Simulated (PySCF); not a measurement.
# C₈H₂₀O₄W: property calculation (part 1 of 2)

- system: C₈H₂₀O₄W, multiplicity 3
- method: M06/ma-def2-SVP, UKS, core potentials def2-svp (PySCF 2.14.0)

The geometry comes from this level: GFN2-xTB.

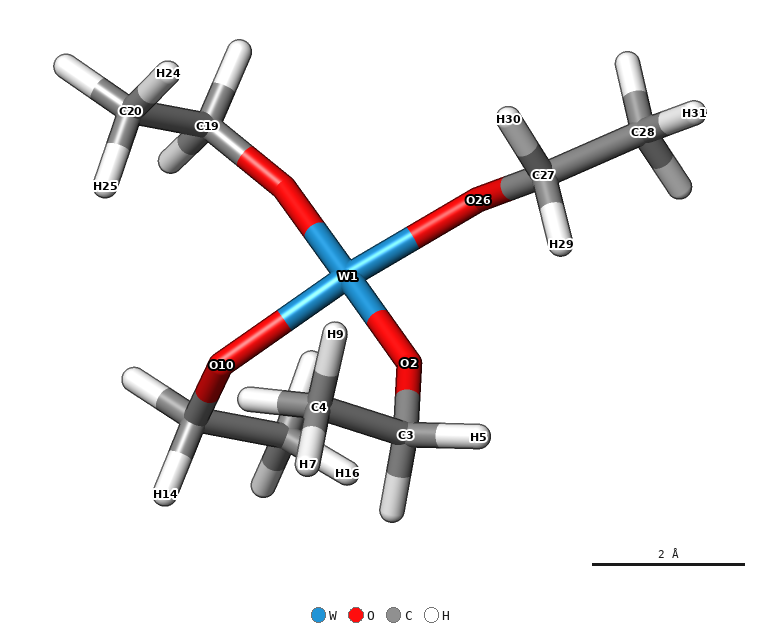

**Figure 1.** The structure (stick view, seen at a tilt; atoms are numbered from 1 in the order of the input). Sticks mark near contacts. Bond lengths as drawn: C–C 1.53 to 1.54 Å, C–H 1.09 to 1.11 Å, C–O 1.38 to 1.39 Å and O–W 1.78 to 2.04 Å.

Input file (run.py):
```python
from pyscf import gto, dft
from pyscf import df

system = gto.M(
    atom='''
W       -0.009780      -0.118030      -0.143890
O       -1.019440       1.357310      -0.119220
C       -1.252740       2.650280       0.314930
C       -0.683910       2.791800       1.729200
H       -2.335940       2.867570       0.304440
H       -0.748170       3.359100      -0.364600
H       -0.756460       3.816530       2.085140
H        0.364000       2.480540       1.698160
H       -1.231090       2.132270       2.404560
O        1.643530       1.037730       0.170060
C        2.542840       1.197860      -0.870060
C        1.920470       0.920820      -2.253920
H        3.410750       0.523470      -0.729180
H        2.927580       2.235180      -0.857940
H        2.631970       1.146670      -3.048570
H        1.034890       1.559200      -2.381630
H        1.628360      -0.142240      -2.330240
O        0.995210      -1.585760      -0.105940
C        1.958930      -2.476330       0.321190
C        2.355760      -2.098990       1.751660
H        2.838260      -2.418540      -0.344390
H        1.562340      -3.506570       0.286710
H        3.159730      -2.730650       2.121020
H        1.482680      -2.201720       2.399320
H        2.673320      -1.053940       1.756430
O       -1.633390      -1.180110      -0.630300
C       -2.897340      -1.057420      -0.074090
C       -3.933090      -1.876600      -0.853530
H       -3.208020       0.008880      -0.075190
H       -2.885980      -1.407900       0.978070
H       -4.917920      -1.770110      -0.405310
H       -3.647930      -2.925440      -0.848110
H       -3.969440      -1.534850      -1.884780
''',
    spin=2,
    ecp={'W': 'def2-svp'},
    verbose=3,
    basis='ma-def2-svp',
    max_memory=9920,
    charge=0,
)

ks = dft.UKS(system, xc='m06')
ks = ks.density_fit(auxbasis=df.aug_etb(system, beta=2.0))
ks.max_cycle = 100
ks.kernel()

e_final = ks.e_tot
print('Final energy', e_final)
ks.analyze()
quad = ks.quad_moment()
```

Run as:
```bash
OMP_NUM_THREADS=8 python run.py
```

Log:
```
WARN: HOMO -0.377877792001794 >= LUMO -0.388261015254884

WARN: HOMO -0.0272331436171921 >= LUMO -0.0319742074127566

converged SCF energy = -684.001950000925  <S^2> = 2.0115607  2S+1 = 3.0076973
Final energy -684.0019500009249
**** MO energy ****
                             alpha | beta                alpha | beta
MO #1   energy= -19.2448918894139  | -19.2460246464916  occ= 1 | 1
MO #2   energy= -19.2401410724696  | -19.2412343928677  occ= 1 | 1
MO #3   energy= -19.1761053799717  | -19.1743495576191  occ= 1 | 1
MO #4   energy= -19.1723247384682  | -19.1719414502036  occ= 1 | 1
MO #5   energy= -10.3137453015603  | -10.3136640527601  occ= 1 | 1
MO #6   energy= -10.3094974216067  | -10.3094041901714  occ= 1 | 1
MO #7   energy= -10.2817659169054  | -10.2813700784522  occ= 1 | 1
MO #8   energy= -10.2738400794155  | -10.273570123984   occ= 1 | 1
MO #9   energy= -10.2430010771925  | -10.2430031666018  occ= 1 | 1
MO #10  energy= -10.2413808358315  | -10.2409306490736  occ= 1 | 1
MO #11  energy= -10.2362550671038  | -10.2362460209973  occ= 1 | 1
MO #12  energy= -10.2140040808608  | -10.2139908815595  occ= 1 | 1
MO #13  energy= -3.02821952838783  | -2.9973518794986   occ= 1 | 1
MO #14  energy= -1.71634029652421  | -1.69205530271122  occ= 1 | 1
MO #15  energy= -1.6844205964233   | -1.63527800383299  occ= 1 | 1
MO #16  energy= -1.67618719456397  | -1.61943562565772  occ= 1 | 1
MO #17  energy= -1.06502251467077  | -1.06699893235773  occ= 1 | 1
MO #18  energy= -1.0297573991482   | -1.03178878248796  occ= 1 | 1
MO #19  energy= -0.985563252820342 | -0.98289713817798  occ= 1 | 1
MO #20  energy= -0.972960039117117 | -0.969688641838167 occ= 1 | 1
MO #21  energy= -0.768218852858571 | -0.767999595700048 occ= 1 | 1
MO #22  energy= -0.750477807923343 | -0.750723896318351 occ= 1 | 1
MO #23  energy= -0.740198895666    | -0.739168361040291 occ= 1 | 1
MO #24  energy= -0.723634502761559 | -0.722962774833005 occ= 1 | 1
MO #25  energy= -0.660451092067451 | -0.659683260224739 occ= 1 | 1
MO #26  energy= -0.622001480910356 | -0.622106360997943 occ= 1 | 1
MO #27  energy= -0.604789383923506 | -0.603095701740606 occ= 1 | 1
MO #28  energy= -0.588085907559441 | -0.586533307658077 occ= 1 | 1
MO #29  energy= -0.54148907722352  | -0.540692060353901 occ= 1 | 1
MO #30  energy= -0.514839722483177 | -0.513304336379887 occ= 1 | 1
MO #31  energy= -0.504359245796766 | -0.503391308185332 occ= 1 | 1
MO #32  energy= -0.499369776111792 | -0.499734734258394 occ= 1 | 1
MO #33  energy= -0.479804487904556 | -0.475284648491844 occ= 1 | 1
MO #34  energy= -0.470143968005043 | -0.468661550174992 occ= 1 | 1
MO #35  energy= -0.466711784500401 | -0.466541852885662 occ= 1 | 1
MO #36  energy= -0.460078359733469 | -0.457615800757888 occ= 1 | 1
MO #37  energy= -0.455050128979616 | -0.452854354371682 occ= 1 | 1
MO #38  energy= -0.452821716528664 | -0.45206164605806  occ= 1 | 1
MO #39  energy= -0.426700042049789 | -0.425139263525271 occ= 1 | 1
MO #40  energy= -0.416162937925312 | -0.412716595954023 occ= 1 | 1
MO #41  energy= -0.406284336517258 | -0.405685828002972 occ= 1 | 1
MO #42  energy= -0.40155291892573  | -0.400694002960822 occ= 1 | 1
MO #43  energy= -0.399307581092009 | -0.39749498159616  occ= 1 | 1
MO #44  energy= -0.393931603264496 | -0.39316194459742  occ= 1 | 1
MO #45  energy= -0.386158603535739 | -0.384946968193525 occ= 1 | 1
MO #46  energy= -0.385053881917465 | -0.382857534319747 occ= 1 | 1
MO #47  energy= -0.374565127652239 | -0.373536913320403 occ= 1 | 1
MO #48  energy= -0.367020879698881 | -0.36502069320006  occ= 1 | 1
MO #49  energy= -0.360592474765624 | -0.356286604236052 occ= 1 | 1
MO #50  energy= -0.350091580066657 | -0.347671672469862 occ= 1 | 1
MO #51  energy= -0.325222824412901 | -0.327925763579247 occ= 1 | 1
MO #52  energy= -0.321169134368173 | -0.322471213259107 occ= 1 | 1
MO #53  energy= -0.313373543728054 | -0.299623269694322 occ= 1 | 1
MO #54  energy= -0.271517213399881 | -0.265284861049217 occ= 1 | 1
MO #55  energy= -0.267216754677574 | -0.260306401078094 occ= 1 | 1
MO #56  energy= -0.258388772110653 | -0.257947918768407 occ= 1 | 1
MO #57  energy= -0.244598477286027 | -0.146619302046226 occ= 1 | 0
MO #58  energy= -0.194426266834707 | -0.0577191107740615 occ= 1 | 0
MO #59  energy= -0.0646391093695406 | -0.0385687732902855 occ= 0 | 0
MO #60  energy= -0.0415958970737949 | -0.0357798487389521 occ= 0 | 0
MO #61  energy= -0.0371492752623529 | -0.033467339823497 occ= 0 | 0
MO #62  energy= -0.0326356162852212 | -0.0316250582250758 occ= 0 | 0
MO #63  energy= -0.0324394829727949 | -0.026060805004136 occ= 0 | 0
MO #64  energy= -0.0259820699154212 | -0.0187574860922452 occ= 0 | 0
MO #65  energy= 0.00840364250221961 | 0.00392412327825951 occ= 0 | 0
MO #66  energy= 0.0110914378068614 | 0.00898639209773494 occ= 0 | 0
MO #67  energy= 0.0119698873943272 | 0.0117015160349875 occ= 0 | 0
MO #68  energy= 0.0239461062117813 | 0.0151763106945551 occ= 0 | 0
MO #69  energy= 0.0288558190308185 | 0.024913186650835  occ= 0 | 0
MO #70  energy= 0.0338916598484018 | 0.0288376222892643 occ= 0 | 0
MO #71  energy= 0.0401788404757057 | 0.0346215354036937 occ= 0 | 0
MO #72  energy= 0.0453431432316872 | 0.0445989234691207 occ= 0 | 0
MO #73  energy= 0.0469432813379326 | 0.0465580083708937 occ= 0 | 0
MO #74  energy= 0.0517245406582279 | 0.0507517137287215 occ= 0 | 0
MO #75  energy= 0.055711251388586  | 0.0547392136653614 occ= 0 | 0
MO #76  energy= 0.0559819003117278 | 0.0555127675964078 occ= 0 | 0
MO #77  energy= 0.0579184004818811 | 0.0578160096466935 occ= 0 | 0
MO #78  energy= 0.0638670417104182 | 0.0625493535321227 occ= 0 | 0
MO #79  energy= 0.0664408488493294 | 0.0649105593654463 occ= 0 | 0
MO #80  energy= 0.0724329831351074 | 0.0689261497453013 occ= 0 | 0
MO #81  energy= 0.0808767840684508 | 0.0798903984753316 occ= 0 | 0
MO #82  energy= 0.0847089140407876 | 0.0827872914982847 occ= 0 | 0
MO #83  energy= 0.0874450443358192 | 0.0849740334027146 occ= 0 | 0
MO #84  energy= 0.0920557124077902 | 0.0913683703674858 occ= 0 | 0
MO #85  energy= 0.0929083141502148 | 0.0929188969462795 occ= 0 | 0
MO #86  energy= 0.0981375140251802 | 0.0966305731678006 occ= 0 | 0
MO #87  energy= 0.098976145935127  | 0.0971608961420148 occ= 0 | 0
MO #88  energy= 0.104354851339117  | 0.102933145594959  occ= 0 | 0
MO #89  energy= 0.109471620095672  | 0.111032019568834  occ= 0 | 0
MO #90  energy= 0.113680565132004  | 0.112556921964652  occ= 0 | 0
MO #91  energy= 0.116026447653196  | 0.115292404960738  occ= 0 | 0
MO #92  energy= 0.121364886648473  | 0.118795988021391  occ= 0 | 0
MO #93  energy= 0.127006932897268  | 0.124231032889907  occ= 0 | 0
MO #94  energy= 0.131575734507556  | 0.132075294518964  occ= 0 | 0
MO #95  energy= 0.135707779671376  | 0.136625873454548  occ= 0 | 0
MO #96  energy= 0.142973572086817  | 0.141407198988826  occ= 0 | 0
MO #97  energy= 0.144270016771845  | 0.142169449031083  occ= 0 | 0
MO #98  energy= 0.14752629519482   | 0.145887219709053  occ= 0 | 0
MO #99  energy= 0.157333663689026  | 0.155493445667466  occ= 0 | 0
MO #100 energy= 0.161525879308093  | 0.161830847475795  occ= 0 | 0
MO #101 energy= 0.166563093007533  | 0.165603468964262  occ= 0 | 0
MO #102 energy= 0.173241862363622  | 0.172323449014878  occ= 0 | 0
MO #103 energy= 0.180188689699268  | 0.180539090741944  occ= 0 | 0
MO #104 energy= 0.183067137720369  | 0.181889002676488  occ= 0 | 0
MO #105 energy= 0.192329548040475  | 0.190129409339744  occ= 0 | 0
MO #106 energy= 0.198950060102519  | 0.193054092887233  occ= 0 | 0
MO #107 energy= 0.203725689585051  | 0.201396815203106  occ= 0 | 0
MO #108 energy= 0.206238828438227  | 0.20682740377138   occ= 0 | 0
MO #109 energy= 0.210229670387814  | 0.209479850157296  occ= 0 | 0
MO #110 energy= 0.216794244172641  | 0.214103598922733  occ= 0 | 0
MO #111 energy= 0.2200546178698    | 0.218387826930765  occ= 0 | 0
MO #112 energy= 0.225231292178077  | 0.222338004848882  occ= 0 | 0
MO #113 energy= 0.228585886892493  | 0.227345938750836  occ= 0 | 0
MO #114 energy= 0.231905158035228  | 0.230837429758687  occ= 0 | 0
MO #115 energy= 0.235860209454264  | 0.233002579571944  occ= 0 | 0
MO #116 energy= 0.243055654055878  | 0.24032075348891   occ= 0 | 0
MO #117 energy= 0.24611708632155   | 0.245255078346905  occ= 0 | 0
MO #118 energy= 0.251787790771885  | 0.247842309372755  occ= 0 | 0
MO #119 energy= 0.254066063457887  | 0.252497539269814  occ= 0 | 0
MO #120 energy= 0.257449962607258  | 0.25523194728136   occ= 0 | 0
MO #121 energy= 0.261590826101906  | 0.261189340257566  occ= 0 | 0
MO #122 energy= 0.267441119995366  | 0.265250336876727  occ= 0 | 0
MO #123 energy= 0.27113444960103   | 0.270132227590377  occ= 0 | 0
MO #124 energy= 0.278482875590508  | 0.275491376570967  occ= 0 | 0
MO #125 energy= 0.279943658094651  | 0.27737568162361   occ= 0 | 0
MO #126 energy= 0.289989468079262  | 0.286865390381011  occ= 0 | 0
MO #127 energy= 0.291170011678556  | 0.288864042444231  occ= 0 | 0
MO #128 energy= 0.301268621274846  | 0.300432286791247  occ= 0 | 0
MO #129 energy= 0.307614278466276  | 0.306705347459043  occ= 0 | 0
MO #130 energy= 0.311650602726784  | 0.311945414727692  occ= 0 | 0
MO #131 energy= 0.315607870163683  | 0.313751159235045  occ= 0 | 0
MO #132 energy= 0.323317841094847  | 0.320482568962874  occ= 0 | 0
MO #133 energy= 0.329494902537079  | 0.323138892379486  occ= 0 | 0
MO #134 energy= 0.337559649170548  | 0.33473758417773   occ= 0 | 0
MO #135 energy= 0.345726428716663  | 0.338362971098112  occ= 0 | 0
MO #136 energy= 0.353161125789101  | 0.346095246360926  occ= 0 | 0
MO #137 energy= 0.360072193844641  | 0.359340518859032  occ= 0 | 0
MO #138 energy= 0.374720183870888  | 0.370411358402575  occ= 0 | 0
MO #139 energy= 0.382925768763956  | 0.379923255766507  occ= 0 | 0
MO #140 energy= 0.385913659608189  | 0.381058345470178  occ= 0 | 0
MO #141 energy= 0.397992521412777  | 0.3914647898787    occ= 0 | 0
MO #142 energy= 0.413370700988291  | 0.40941059618222   occ= 0 | 0
MO #143 energy= 0.421542131523563  | 0.416993701568523  occ= 0 | 0
MO #144 energy= 0.439183765812225  | 0.423637295472168  occ= 0 | 0
MO #145 energy= 0.458801277483761  | 0.447868539960606  occ= 0 | 0
MO #146 energy= 0.474143879541026  | 0.468095790589759  occ= 0 | 0
MO #147 energy= 0.488277623114664  | 0.474188185010728  occ= 0 | 0
MO #148 energy= 0.50060499833059   | 0.48031186511991   occ= 0 | 0
MO #149 energy= 0.519221796611089  | 0.511987007961109  occ= 0 | 0
MO #150 energy= 0.536439429324899  | 0.531305971305324  occ= 0 | 0
MO #151 energy= 0.592096418900475  | 0.590724334853348  occ= 0 | 0
MO #152 energy= 0.595631214963257  | 0.592908139457311  occ= 0 | 0
MO #153 energy= 0.607864303789345  | 0.605872500573725  occ= 0 | 0
MO #154 energy= 0.612188459126109  | 0.608650126444013  occ= 0 | 0
MO #155 energy= 0.619361481054125  | 0.61791330216288   occ= 0 | 0
MO #156 energy= 0.626169873318056  | 0.622393655774102  occ= 0 | 0
MO #157 energy= 0.629351628876876  | 0.628087066303489  occ= 0 | 0
MO #158 energy= 0.643182067903422  | 0.639673437625576  occ= 0 | 0
MO #159 energy= 0.648186129395938  | 0.647385257580749  occ= 0 | 0
MO #160 energy= 0.653517871559157  | 0.653322863545762  occ= 0 | 0
MO #161 energy= 0.665570991653742  | 0.657985858463215  occ= 0 | 0
MO #162 energy= 0.673473402745668  | 0.670420788222373  occ= 0 | 0
MO #163 energy= 0.682531966253636  | 0.681298267290326  occ= 0 | 0
MO #164 energy= 0.686287117228915  | 0.684259981712151  occ= 0 | 0
MO #165 energy= 0.703212662868139  | 0.70148032875581   occ= 0 | 0
MO #166 energy= 0.709523393022078  | 0.706585224757485  occ= 0 | 0
MO #167 energy= 0.713193077159028  | 0.711726437520045  occ= 0 | 0
MO #168 energy= 0.718056308126156  | 0.716752213852615  occ= 0 | 0
MO #169 energy= 0.72513773949031   | 0.722816746277741  occ= 0 | 0
MO #170 energy= 0.726373856002446  | 0.725267909801008  occ= 0 | 0
MO #171 energy= 0.733072064522783  | 0.732463069181903  occ= 0 | 0
```

Run time: the PySCF run behind this (33 atoms in its input) took 2.4 min of wall time on 8 threads of Intel Xeon Platinum 8259CL (Skylake/Cascade Lake). The host was shared with other jobs.
